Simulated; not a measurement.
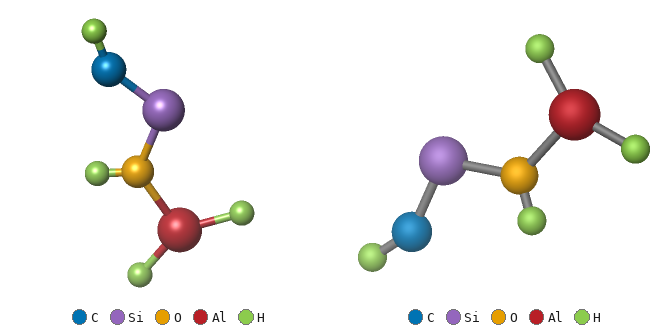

Source: calculation with the program.

Both panels show the same species.

State: charge +1, singlet.

Identify the structure.

The species is CH4AlOSi(+). This geometry has Cs symmetry. All atoms lie on one plane. Coordination: 1 C bent; 1 Si bent; 1 O trigonal planar; 1 Al trigonal planar.

The PBE0-D4/def2-TZVP run behind this (8 atoms in its input) took 25 s on 2 threads of Intel Xeon 6975P-C. The host was shared with other jobs. The program was a development build.
